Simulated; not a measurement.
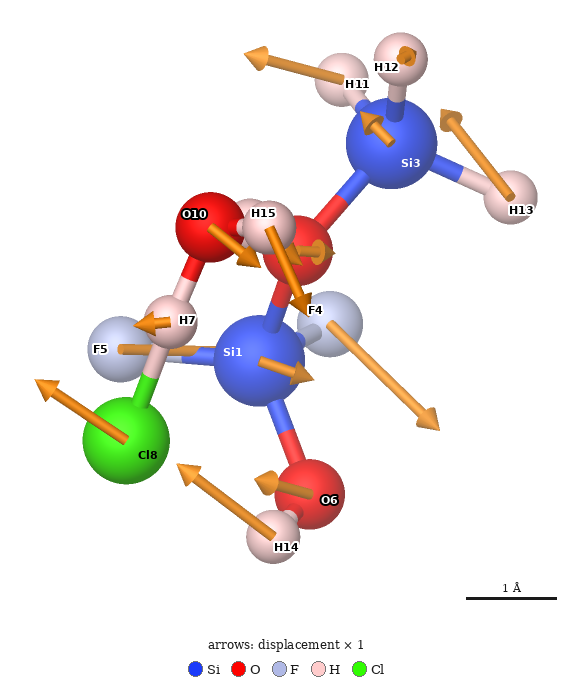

This is a relaxation of Si2H7O3ClF2 (started from a transition state, displaced along its imaginary mode). The starting structure is drawn; orange arrows show the displacements, at their true length. The two geometries are superimposed by the best rigid fit.

The picture is a ball-and-stick view, seen from a free direction.

Method: RKS PBE0-D4/def2-TZVP.

Input
```yaml
crystal:
  periodic: [false, false, false]
  atoms:
    - {symbol: Si, position_ang: [-1.410538, 0.386942, 0.149204]}
    - {symbol: O, position_ang: [0.115223, 0.088385, -0.383920]}
    - {symbol: Si, position_ang: [0.407856, -0.009456, -2.031193]}
    - {symbol: F, position_ang: [-2.198719, 0.530079, -1.232299]}
    - {symbol: F, position_ang: [-1.489378, 1.844578, 0.800001]}
    - {symbol: O, position_ang: [-2.229085, -0.788367, 0.886823]}
    - {symbol: H, position_ang: [1.247668, -0.040833, 1.973464]}
    - {symbol: Cl, position_ang: [-0.047595, 0.097306, 2.796752]}
    - {symbol: H, position_ang: [1.459418, -0.053139, 0.490544]}
    - {symbol: O, position_ang: [2.027731, -0.042189, 1.123958]}
    - {symbol: H, position_ang: [0.044796, 1.250227, -2.721799]}
    - {symbol: H, position_ang: [1.877547, -0.234161, -2.115129]}
    - {symbol: H, position_ang: [-0.319498, -1.172856, -2.590923]}
    - {symbol: H, position_ang: [-1.954387, -0.992370, 1.791716]}
    - {symbol: H, position_ang: [2.468861, -0.864147, 1.062902]}
basis:
  gaussian: {orbitals: def2-TZVP}
hamiltonian: {xc: pbe0, dispersion: d4}
relax: {f_tol: 0.005, max_steps: 200}
```

Launched with:
```bash
dft run in.yaml --threads 4 --pin off --events-out ev --progress --plain --max-ram 66560MiB --backend cuda --devices 0, --max-vram 37GiB
```

Question: What did the optimiser do to the structure, and how much energy did it gain?

Answer: The energy falls by 122.8 kJ/mol in 68 accepted moves (73 points after the start). Largest force component: 7.4 eV/Å at the start, 0.004 eV/Å at the end. The line search rejected the trial steps at points 6, 23, 27, 47, 58 of the run, counted from 0. F4 moves most after the best rigid fit: 1.89 Å. By element the largest moves are F 1.89 Å, H 1.67 Å, Cl 1.24 Å, O 0.88 Å, Si 0.66 Å. Among the contacts that change: Si1–Cl8 2.992 → 4.082 Å, H7–O10 1.153 → 1.611 Å, H7–Cl8 1.541 → 1.340 Å, H9–O10 0.851 → 0.972 Å. Bonds break: H7–O10 (1.15 → 1.61 Å). Bond angles that change, for instance: Si1–O2–Si3 119.4° → 135.7°, O2–Si1–F4 101.2° → 108.9°, O2–Si1–O6 119.2° → 111.9°. Among other motions, groups turn about Si1–O2 by about 80°, O2–Si3 by about 25°.

Timing: the PBE0-D4/def2-TZVP run behind this (15 atoms in its input) needed 2.3 min (wall time) on one NVIDIA H100 GPU, with 4 threads of AMD EPYC 7R13. The host and GPU were shared with other jobs. The program was a development build.
